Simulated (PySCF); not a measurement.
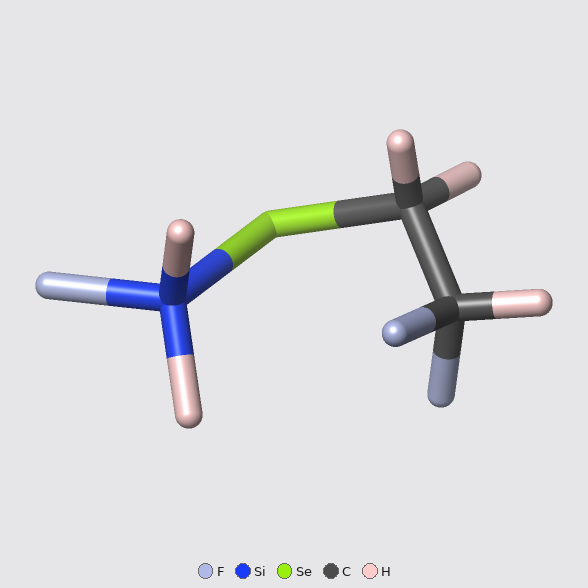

The geometry was computed by an optimisation with GFN2-xTB. No frequency run is at hand to confirm it as a minimum. Method: PBE0/def2-SVPD, gas phase (PySCF 2.14.0). Excitations: vertical, linear response.

Q: Give the lowest vertical singlet excitation at this level.

A: 4.67 eV.

Q: Estimate the brightest of the 8 lowest singlets.

A: 7.22 eV.

Q: Estimate the HOMO energy (Kohn–Sham orbital).

A: −6.96 eV.

Q: Give the LUMO energy (Kohn–Sham orbital) at this level.

A: −0.77 eV.

The geometry is semi-empirical. Around Se, Si such bond lengths and angles can be off by a tenth of an ångström or more and by several degrees, and values that hang on the shape move with them.

Cost: the TDDFT PBE0/def2-SVPD run behind this (12 atoms in its input) took 67 s of wall time on one thread of Arm Neoverse V2, with a peak memory of 0.85 GiB. The host was shared, so the time is rough.
